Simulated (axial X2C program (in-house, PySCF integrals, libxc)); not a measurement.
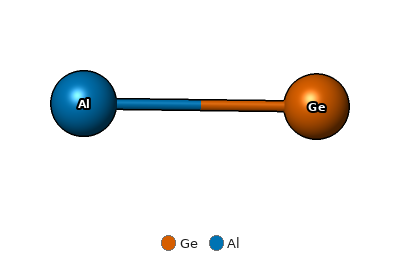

The molecule at the reference distance of 2.473 Å.

## GeAl: relativistic diatomic calculation

System: GeAl, single determinant with Ω = 1/2 (not the lowest found). The distance is the PBE0 minimum at charge 0.
Method: expectation values, HF and Kohn-Sham, two-component X2C with atomic mean-field Coulomb and Gaunt terms, Ge dyall-cv3z, Al dyall-v3z (cores contracted) (axial X2C program (in-house, PySCF integrals, libxc)).

### Input file
```
{"zs": [32, 13], "q": 0, "bas": ["dyall-cv3z", "dyall-v3z"], "r0": 2.47, "levels": ["PBE0", "HF", "PBE50", "BP86", "B3LYP"], "nst": 3}
```

The line is the task of a batch: nuclear charges, charge, bases, the levels to run, a first guess of the distance and further settings. This report covers the levels named above. The log is that of the reference distance.

The run was one of a batch that the task file lists, launched with:
```bash
python <driver script> task.json out
```

### Output
```
two-component X2C + atomic mean field  PBE0
basis functions 157  fitting functions 923  grid points 5083
iter        total energy     max residual
   1      -2340.603742083     1.21e-01
   2      -2340.606702430     7.91e-04
   3      -2340.606704345     6.74e-05
   4      -2340.606704219     1.03e-04
   5      -2340.606704499     1.21e-05
   6      -2340.606704503     5.01e-06
   7      -2340.606704504     1.80e-06
converged
one-electron -3436.54663838  Coulomb 1106.13782749  exact exchange -24.15297703  xc functional -74.31195547  nuclear repulsion 89.01646573  atomic mean-field constant -0.74942684
```

### Expectation values by level of theory

```
                                             quantity    PBE0      HF   PBE50    BP86   B3LYP
effective field for an electron dipole moment (GV/cm)   0.784    1.19   0.910   0.660   0.734
           field gradient at the first nucleus (a.u.)   −1.07  −0.832  −0.973   −1.16   −1.03
          field gradient at the second nucleus (a.u.)  −0.660  −0.817  −0.702  −0.611  −0.650
                           A∥/gI, first nucleus (MHz)    −696    −520    −635    −754    −692
                          A∥/gI, second nucleus (MHz)    −170   −24.4    −126    −216    −174
```

Each column comes from one determinant with 3 or more unpaired spinors, which can mix states, in a basis with contracted cores. Its net spin projection is 0.50, less than that of parallel spins, so it mixes states of different spin, and the effective field and the spin part of A∥ belong to no true state. The levels disagree widely: A∥/gI at the second nucleus runs from −216 to −24.4 MHz. They may not all have settled in the same state, and these values aren't reliable properties of the molecule.

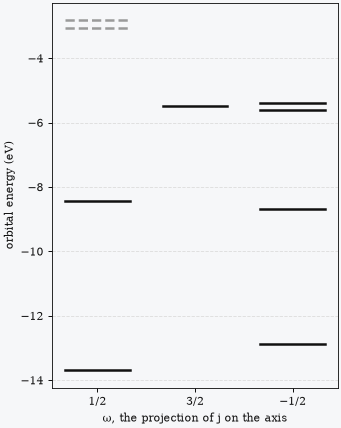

Orbital energies (PBE0) near the frontier at 2.47 Å, filled (solid) and empty (dashed). The highest filled spinor (−1/2; 46 % Ge p, 42 % Al p) lies at −5.39 eV, the lowest empty one (1/2; 43 % Ge p, 40 % Al p) at −3.07 eV.

### Key numbers

- outcome: converged; the determinant mixes spin states
- hardware: 1 thread of Arm Neoverse N1, 54 GiB of memory available, shared host
- wall time: 4.2 s
- peak memory: 0.3 GiB
